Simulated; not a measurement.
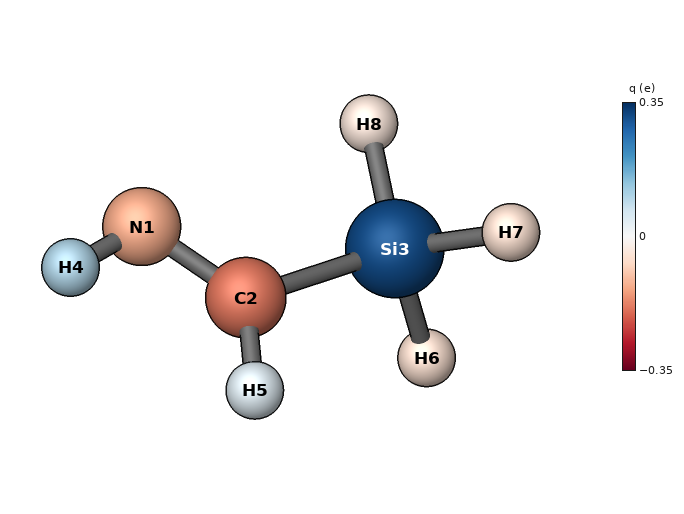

Atoms are coloured by their Mulliken charges. The computed structure is the end point of a PBE-D4/def2-SVP optimisation. No frequency run is at hand to confirm it as a minimum. Properties computed with RKS PBE-D4/def2-SVP.

List the Mulliken charges.

```
atom  value (e)
  N1      −0.13
  C2      −0.18
 Si3       0.31
  H4       0.11
  H5       0.04
  H6      −0.05
  H7      −0.05
  H8      −0.04
```

Mulliken values depend strongly on the basis set and can even reverse the polarity of a bond.

Cost: a run of the calculation behind this (8 atoms in its input) took 7.5 s of wall time on 2 threads of Arm Neoverse V2. The host was shared, and the program was a development build.
